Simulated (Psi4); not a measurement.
BSiH4ClO2: single-point calculation

BSiH4ClO2, SMILES OB(Cl)O[SiH3], computed with B3LYP/6-31G*, RKS (Psi4 1.11).

The geometry comes from this level: PBE0-D4/def2-TZVP.

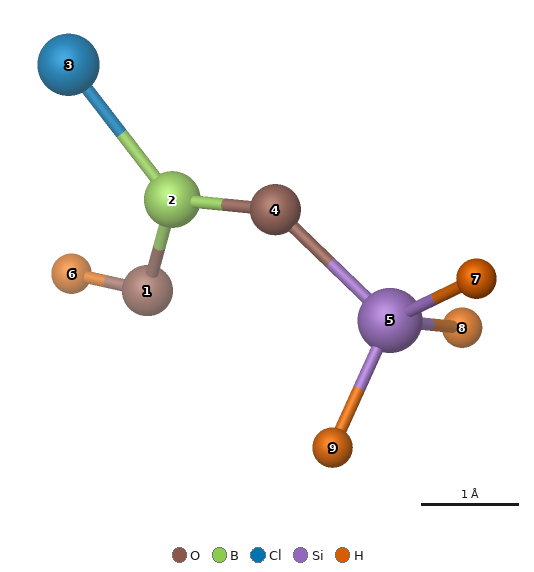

*The input geometry (ball-and-stick view, seen at a tilt; atoms are numbered from 1 in the order of the input).*

Bond lengths as drawn: B–Cl 1.78 Å, B–O 1.34 to 1.36 Å, H–O 0.96 Å, H–Si 1.48 Å and O–Si 1.66 Å.

### Input file (bclh4o2si.py)
```python
import psi4

psi4.set_memory(1600000000)
psi4.set_num_threads(1)
psi4.core.set_output_file('output.dat', False)

m = psi4.geometry("""
0 1
O     -1.488800     0.491100     0.723100
B     -0.230000     0.993200     0.686000
Cl     0.150700     2.510600     1.524900
O      0.744500     0.354700     0.017900
Si     0.741000    -1.054400    -0.858000
H     -2.103900     1.027600     1.228100
H      2.126200    -1.243000    -1.344100
H     -0.193300    -0.936400    -2.003700
H      0.342200    -2.189700     0.008800
units angstrom
symmetry c1
""")

psi4.set_options({
    'basis': '6-31G*',
    'scf_type': 'df',
    'scf_initial_accelerator': 'ediis',
})

energy_value = psi4.energy('b3lyp', molecule=m)
print('E =', round(energy_value, 9))
for k, v in sorted(psi4.core.scalar_variables().items()):
    print(f'{k:45s} {v:18.10f}')
```

Command:
```bash
python bclh4o2si.py
```

### Log
```
=> Loading Basis Set <=

    Name: 6-31G*
    Role: ORBITAL
    Keyword: BASIS

         ---------------------------------------------------------
                                   SCF
                              RKS Reference
                        1 Threads,   1525 MiB Core
         ---------------------------------------------------------

  ==> Geometry <==

    Molecular point group: c1
    Full point group: C1

    Geometry (in Angstrom), charge = 0, multiplicity = 1:

       Center              X                  Y                   Z               Mass
    ------------   -----------------  -----------------  -----------------  -----------------
         O           -1.595514831342    -0.230776311989     0.299399309040    15.994914619570
         B           -0.336714831342     0.271323688011     0.262299309040    11.009305360000
         CL           0.043985168658     1.788723688011     1.101199309040    34.968852682000
         O            0.637785168658    -0.367176311989    -0.405800690960    15.994914619570
         SI           0.634285168658    -1.776276311989    -1.281700690960    27.976926534650
         H           -2.210614831342     0.305723688011     0.804399309040     1.007825032230
         H            2.019485168658    -1.964876311989    -1.767800690960     1.007825032230
         H           -0.300014831342    -1.658276311989    -2.427400690960     1.007825032230
         H            0.235485168658    -2.911576311989    -0.414900690960     1.007825032230

  Running in c1 symmetry.

  Rotational constants: A =      0.25538  B =      0.05135  C =      0.04341 [cm^-1]
  Rotational constants: A =   7655.98107  B =   1539.28593  C =   1301.25709 [MHz]
  Nuclear repulsion =  265.838890842442993

  Charge       = 0
  Multiplicity = 1
  Electrons    = 56
  Nalpha       = 28
  Nbeta        = 28

  ==> Algorithm <==

  SCF Algorithm Type is DF.
  DIIS enabled.
  MOM disabled.
  Fractional occupation disabled.
  Guess Type is SAD.
  Energy threshold   = 1.00e-06
  Density threshold  = 1.00e-06
  Integral threshold = 1.00e-12

  ==> Primary Basis <==

  Basis Set: 6-31G*
    Blend: 6-31G*
    Number of shells: 42
    Number of basis functions: 91
    Number of Cartesian functions: 91
    Spherical Harmonics?: false
    Max angular momentum: 2

  ==> DFT Potential <==

   => LibXC <=

    Version 7.1.2

   => Composite Functional: B3LYP <=

    B3LYP Hyb-GGA Exchange-Correlation Functional

    Deriv               =              1
    GGA                 =           TRUE
    Meta                =          FALSE

    Exchange Hybrid     =           TRUE
    MP2 Hybrid          =          FALSE

   => Exchange Functionals <=

    0.0800   Slater exchange
    0.7200         Becke 88

   => Exact (HF) Exchange <=

    0.2000               HF

   => Correlation Functionals <=

    0.1900   Vosko, Wilk & Nusair (VWN5_RPA)
    0.8100   Lee, Yang & Parr

   => LibXC Density Thresholds  <==

    XC_HYB_GGA_XC_B3LYP:  1.00E-15

   => Molecular Quadrature <=

    Radial Scheme          =       TREUTLER
    Pruning Scheme         =           NONE
    Nuclear Scheme         =       TREUTLER

    Blocking Scheme        =         OCTREE
    BS radius alpha        =              1
    Pruning alpha          =              1
    Radial Points          =             75
    Spherical Points       =            302
    Total Points           =         193347
    Total Blocks           =           1497
    Max Points             =            256
    Max Functions          =             88
    Weights Tolerance      =       1.00E-15

   => Loading Basis Set <=

    Name: (6-31G* AUX)
    Role: JKFIT
    Keyword: DF_BASIS_SCF

  ==> Integral Setup <==

  DFHelper Memory: AOs need 0.041 GiB; user supplied 0.728 GiB.
  SCF_SUBTYPE=INCORE selected. In-core MEM_DF algorithm will be used.
  Using in-core AOs.

  ==> MemDFJK: Density-Fitted J/K Matrices <==

    J tasked:                   Yes
    K tasked:                   Yes
    wK tasked:                   No
    Memory [MiB]:               745
    Algorithm:                 Core
    Schwarz Cutoff:           1E-12
    Mask sparsity (%):       2.5601
    Fitting Condition:        1E-10

   => Auxiliary Basis Set <=

  Basis Set: (6-31G* AUX)
    Blend: CC-PVDZ-JKFIT
    Number of shells: 180
    Number of basis functions: 603
    Number of Cartesian functions: 603
    Spherical Harmonics?: false
    Max angular momentum: 3

  Cached 100.0% of DFT collocation blocks in 0.390 [GiB].

  Minimum eigenvalue in the overlap matrix is 6.9425156256E-03.
  Reciprocal condition number of the overlap matrix is 1.0477547848E-03.
    Using symmetric orthogonalization.

  ==> Pre-Iterations <==

  SCF Guess: Superposition of Atomic Densities via on-the-fly atomic UHF (no occupation information).

   -------------------------
    Irrep   Nso     Nmo
   -------------------------
     A         91      91
   -------------------------
    Total      91      91
   -------------------------

  ==> Iterations <==

                           Total Energy        Delta E     RMS |[F,P]|

   @DF-RKS iter SAD:  -927.04056845799516   -9.27041e+02   0.00000e+00
   @DF-RKS iter   1:  -927.30646290700463   -2.65894e-01   9.24130e-03 EDIIS/DIIS
   @DF-RKS iter   2:  -926.91907572546859    3.87387e-01   1.43991e-02 EDIIS/DIIS
   @DF-RKS iter   3:  -927.56942437345606   -6.50349e-01   1.11876e-03 EDIIS/DIIS
   @DF-RKS iter   4:  -927.57326604563423   -3.84167e-03   5.81489e-04 EDIIS/DIIS
   @DF-RKS iter   5:  -927.57415819455423   -8.92149e-04   2.13648e-04 EDIIS/DIIS
   @DF-RKS iter   6:  -927.57430957595238   -1.51381e-04   2.58153e-05 DIIS
   @DF-RKS iter   7:  -927.57431214289170   -2.56694e-06   7.59974e-06 DIIS
   @DF-RKS iter   8:  -927.57431240895335   -2.66062e-07   1.48097e-06 DIIS
   @DF-RKS iter   9:  -927.57431241842403   -9.47068e-09   3.57302e-07 DIIS
  Energy and wave function converged.

  ==> Post-Iterations <==

   Electrons on quadrature grid:
      Ntotal   =   56.0000072040 ; deviation = 7.204e-06

    Orbital Energies [Eh]
    ---------------------

    Doubly Occupied:

       1A   -101.536126     2A    -66.163061     3A    -19.184858
       4A    -19.169205     5A     -9.455191     6A     -7.216416
       7A     -7.210906     8A     -7.209875     9A     -6.851571
      10A     -5.311803    11A     -3.672167    12A     -3.669251
      13A     -3.669236    14A     -1.059387    15A     -1.020701
      16A     -0.830612    17A     -0.604952    18A     -0.573056
      19A     -0.479728    20A     -0.465174    21A     -0.433901
      22A     -0.401734    23A     -0.374707    24A     -0.372215
      25A     -0.334595    26A     -0.332146    27A     -0.321007
      28A     -0.316743

    Virtual:

      29A      0.008486    30A      0.030319    31A      0.066040
      32A      0.089226    33A      0.092206    34A      0.107681
      35A      0.127622    36A      0.192234    37A      0.228265
      38A      0.231293    39A      0.262467    40A      0.299602
      41A      0.345467    42A      0.382549    43A      0.406377
      44A      0.459862    45A      0.467419    46A      0.478296
      47A      0.482565    48A      0.557889    49A      0.593668
      50A      0.653012    51A      0.657466    52A      0.683602
      53A      0.734979    54A      0.798932    55A      0.801447
      56A      0.838153    57A      0.859453    58A      0.863112
      59A      0.927677    60A      0.931641    61A      0.986580
      62A      1.032967    63A      1.079118    64A      1.093228
      65A      1.116767    66A      1.128835    67A      1.172193
      68A      1.260844    69A      1.278369    70A      1.328000
      71A      1.343287    72A      1.476964    73A      1.515177
      74A      1.630779    75A      1.672712    76A      1.732953
      77A      1.865845    78A      1.874964    79A      2.089551
      80A      2.182587    81A      2.352755    82A      2.357394
      83A      2.479799    84A      2.712857    85A      2.775279
      86A      2.888200    87A      2.935760    88A      3.452833
      89A      3.839120    90A      3.932876    91A      4.327327

    Final Occupation by Irrep:
              A
    DOCC [    28 ]
    NA   [    28 ]
    NB   [    28 ]

  @DF-RKS Final Energy:  -927.57431241842403

   => Energetics <=

    Nuclear Repulsion Energy =            265.8388908424429928
    One-Electron Energy =               -1808.8762999420707729
    Two-Electron Energy =                 673.5822514897330393
    DFT Exchange-Correlation Energy =     -58.1191548085292240
    Empirical Dispersion Energy =           0.0000000000000000
    VV10 Nonlocal Energy =                  0.0000000000000000
    Total Energy =                       -927.5743124184240287

Computation Completed

Properties will be evaluated at   0.000000,   0.000000,   0.000000 [a0]

Properties computed using the SCF density matrix

 Multipole Moments:

 ------------------------------------------------------------------------------------
     Multipole            Electronic (a.u.)      Nuclear  (a.u.)        Total (a.u.)
 ------------------------------------------------------------------------------------

 L = 1.  Multiply by 2.5417464519 to convert [e a0] to [Debye]
 Dipole X            :         -0.5880904            0.0503979           -0.5376925
 Dipole Y            :          7.4086699           -7.7773067           -0.3686368
 Dipole Z            :          4.7747199           -4.8544016           -0.0796817
 Magnitude           :                                                    0.6567766

 ------------------------------------------------------------------------------------

	total time  =          4 seconds =       0.07 minutes
```

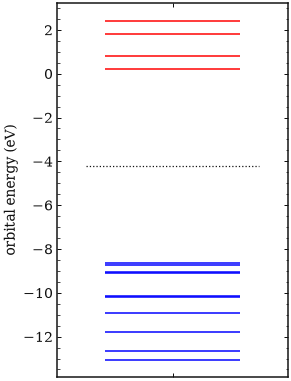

*Orbital energies near the frontier; the dotted line parts filled from empty levels, and levels within 0.02 eV of each other stand side by side.*

Highest filled −8.62 eV, lowest empty 0.23 eV, 8.85 eV apart.

### Key numbers

```tsv
quantity	value
outcome	converged
total energy	−927.574312 hartree
basis functions	91
HOMO	−8.62 eV
LUMO	0.23 eV
dipole moment	1.67 D
hardware	1 thread of Intel Xeon (Granite Rapids), 16 GiB of memory available, shared host
wall time	5.1 s
peak memory	0.65 GiB
```
